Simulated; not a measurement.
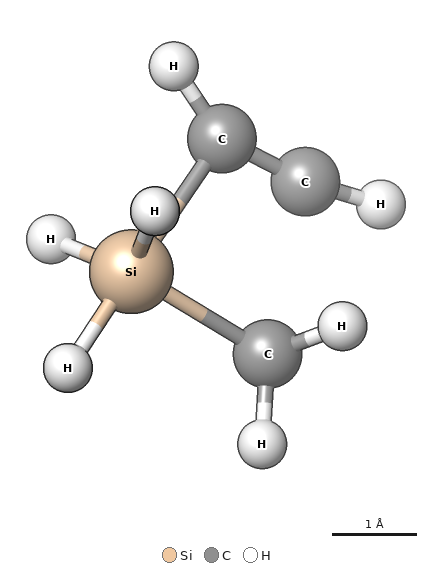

This is the input geometry for a constrained relaxation of C₃H₈Si. The picture is a ball-and-stick view, seen at a tilt.

The reaction that was planned forms Si1–C6, C2–C7 and breaks Si1–C2 (atoms numbered from 1 in input order).

Method: RKS PBE0-D4/def2-SVP.

Input
```yaml
crystal:
  periodic: [false, false, false]
  atoms:
    - {symbol: Si, position_ang: [-0.759000, 0.460500, 0.815500]}
    - {symbol: C, position_ang: [0.093400, -1.236100, 0.080700]}
    - {symbol: H, position_ang: [-1.823000, 0.996000, -0.047900]}
    - {symbol: H, position_ang: [-1.620300, -0.128500, 1.882800]}
    - {symbol: H, position_ang: [0.154800, 1.232200, 1.671400]}
    - {symbol: C, position_ang: [0.451500, 1.252900, -0.696100]}
    - {symbol: C, position_ang: [0.990200, 0.284700, -1.208800]}
    - {symbol: H, position_ang: [-0.256400, -2.122800, 0.629900]}
    - {symbol: H, position_ang: [-0.228000, -1.394300, -0.938500]}
    - {symbol: H, position_ang: [1.162200, -1.213700, 0.236100]}
    - {symbol: H, position_ang: [0.300800, 2.296500, -0.663500]}
    - {symbol: H, position_ang: [1.533800, -0.427200, -1.761600]}
basis:
  gaussian: {orbitals: def2-SVP}
hamiltonian: {xc: pbe0, dispersion: d4}
relax: {f_tol: 0.08, max_steps: 120, escape_saddle: false, constraints: [{distance: [0, 5]}, {distance: [1, 6]}, {distance: [0, 1]}]}
```

Question: What does the optimiser find from here?

Answer: The largest move after the best rigid fit is that of H11, 0.21 Å. By element the largest moves are H 0.21 Å, C 0.19 Å, Si 0.10 Å. Near-neighbour distances that change, for instance: Si1–H4 1.493 → 1.535 Å, Si1–H3 1.471 → 1.503 Å, C6–H11 1.055 → 1.078 Å, C7–H12 1.053 → 1.071 Å. Bond angles that change, for instance: Si1–C6–C7 105.0° → 90.9°, C2–Si1–C6 79.2° → 87.8°, Si1–C2–H8 111.0° → 102.6°. The optimiser took 7 steps. The run took about 40 core-seconds on a shared host.

Final geometry:

```xyz
12

Si   -0.6949    0.4181    0.7493
C     0.1211   -1.3101    0.0475
H    -1.7741    0.9507   -0.1512
H    -1.5968   -0.1023    1.8772
H     0.2672    1.2022    1.5970
C     0.4206    1.4363   -0.6988
C     0.8971    0.3807   -1.1008
H    -0.3431   -2.0803    0.7007
H    -0.1814   -1.5803   -0.9739
H     1.2029   -1.4078    0.2138
H     0.2586    2.5018   -0.6619
H     1.4230   -0.4089   -1.5988
```

After the run, drawn alike:

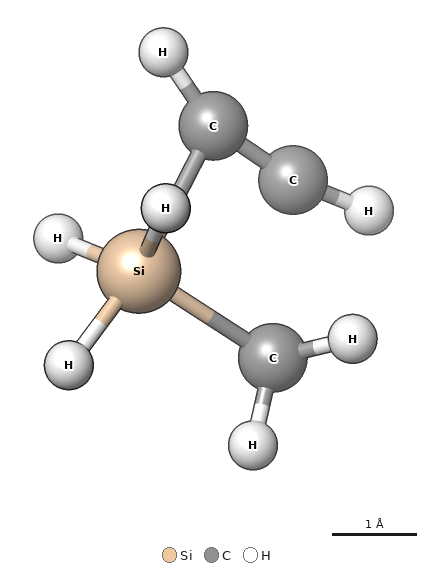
